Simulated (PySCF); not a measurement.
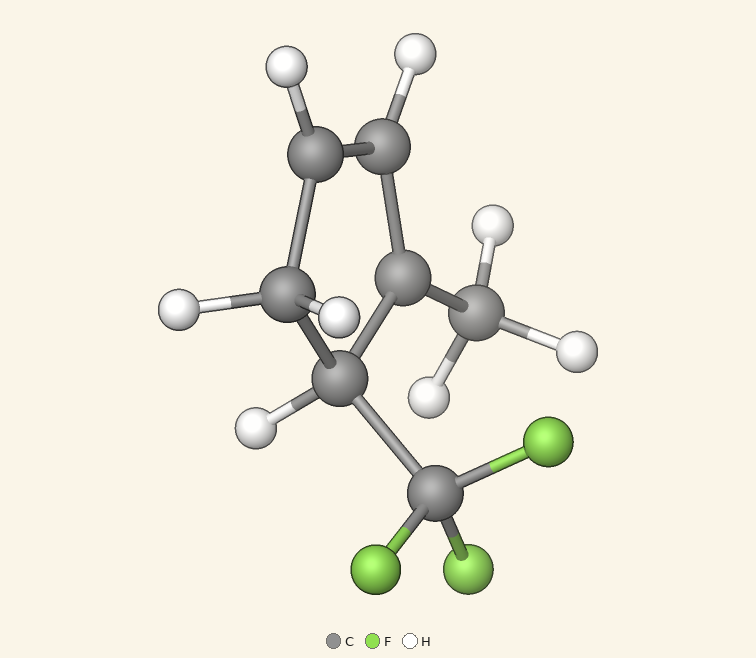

Rendered structure (ball-and-stick style). Every bond is drawn as one stick, whatever its order.

State: charge +1, singlet. The computed structure is the end point of a PBE0-D3(BJ)/def2-SVP optimisation. No frequency run is at hand to confirm it as a minimum.

Question: Which formula does it have?

Answer: C₇H₈F₃⁺, 18 atoms: 7 carbon, 8 hydrogen and 3 fluorine.

Question: How many bonds of each kind are drawn?

Answer: 8 C–H, 7 C–C, 3 C–F.

Question: Does it have rings?

Answer: Independent rings (smallest set): 1 of 5 members.

The parts below concern this one geometry. Atoms keep their numbers from picture to picture.

**Geometry**

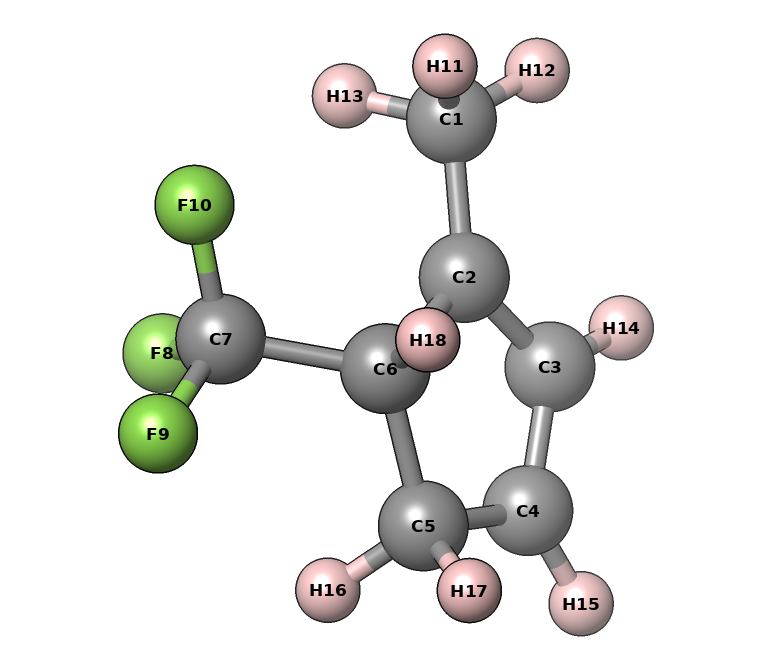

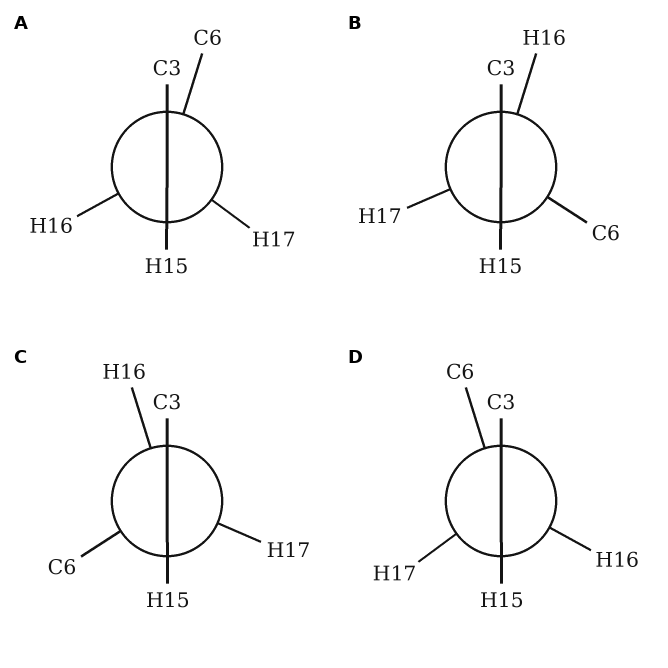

Atoms fade into the background with distance from the viewer. Bonds that would overlap in a projection are set slightly apart. No frequency run is at hand to confirm it as a minimum.

Question: Which Newman projection shows the view along C4–C5, with C4 in front?

Answer: D. The torsion angle C3–C4–C5–C6 is −3°, synperiplanar (eclipsed).

**Ring current**

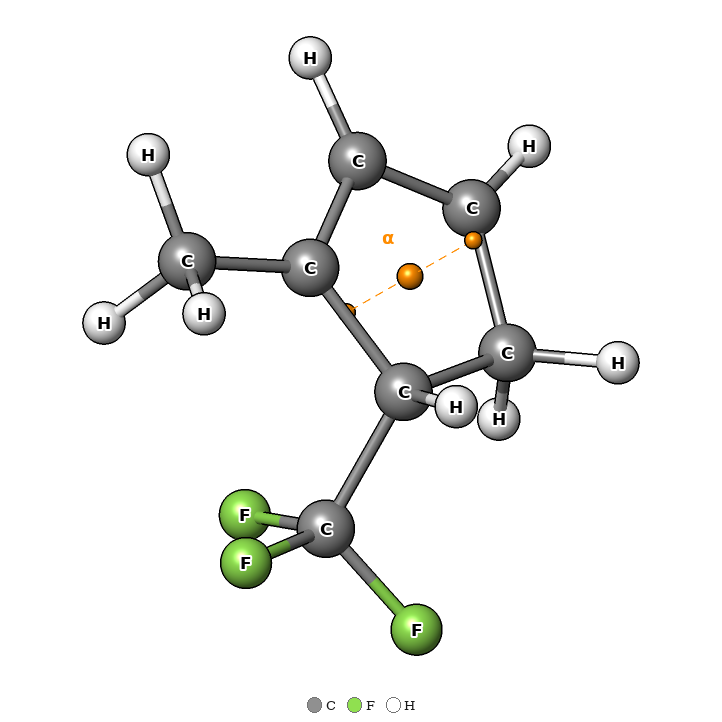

The small points mark where nucleus-independent chemical shifts (NICS) were computed: at the centre of each lettered ring and 1 Å above and below it. No frequency run is at hand to confirm it as a minimum. Properties computed with GIAO PBE0/pcSseg-1 NMR shielding, non-relativistic, IEF-PCM acetone (PySCF 2.14.0).

Give NICS(0), NICS(1) and the out-of-plane component NICS(1)zz for each ring (means of the two sides).

```json
{"ring": "α", "members": "C5", "NICS(0)": "1.4", "NICS(1)": "−5.4", "NICS(1)zz": "−8.0"}
```

Values in ppm.

**Electronic properties**

No frequency run is at hand to confirm it as a minimum. Method: PBE0/pcSseg-1 in acetone (IEF-PCM) (PySCF 2.14.0).

Question: Give the HOMO energy (Kohn–Sham orbital) at this level.

Answer: −9.83 eV.

Question: Estimate the LUMO energy (Kohn–Sham orbital).

Answer: −4.28 eV.

**Charges**

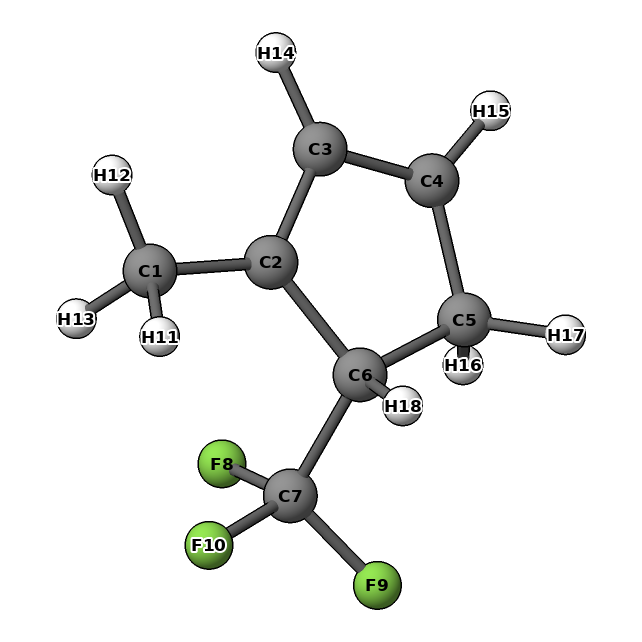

The questions are on ESP-fitted charges. No frequency run is at hand to confirm it as a minimum. Properties computed with PBE0/pcSseg-1 in acetone (IEF-PCM) (PySCF 2.14.0).

List the ESP-fitted charges.

```json
{"atom": "C1", "value (e)": "−0.57"}
{"atom": "C2", "value (e)": "0.50"}
{"atom": "C3", "value (e)": "−0.38"}
{"atom": "C4", "value (e)": "0.28"}
{"atom": "C5", "value (e)": "−0.34"}
{"atom": "C6", "value (e)": "−0.18"}
{"atom": "C7", "value (e)": "0.57"}
{"atom": "F8", "value (e)": "−0.18"}
{"atom": "F9", "value (e)": "−0.17"}
{"atom": "F10", "value (e)": "−0.19"}
{"atom": "H11", "value (e)": "0.21"}
{"atom": "H12", "value (e)": "0.22"}
{"atom": "H13", "value (e)": "0.22"}
{"atom": "H14", "value (e)": "0.24"}
{"atom": "H15", "value (e)": "0.16"}
{"atom": "H16", "value (e)": "0.20"}
{"atom": "H17", "value (e)": "0.21"}
{"atom": "H18", "value (e)": "0.21"}
```

Wall time of the runs with 18 atoms in the input: PBE0/pcSseg-1 NMR shielding, 56 s; PBE0-D3(BJ)/def2-SVP geometry optimisation, 3.4 min. They ran on one thread (processor not recorded). The times give a sense of scale, and aren't a controlled comparison.
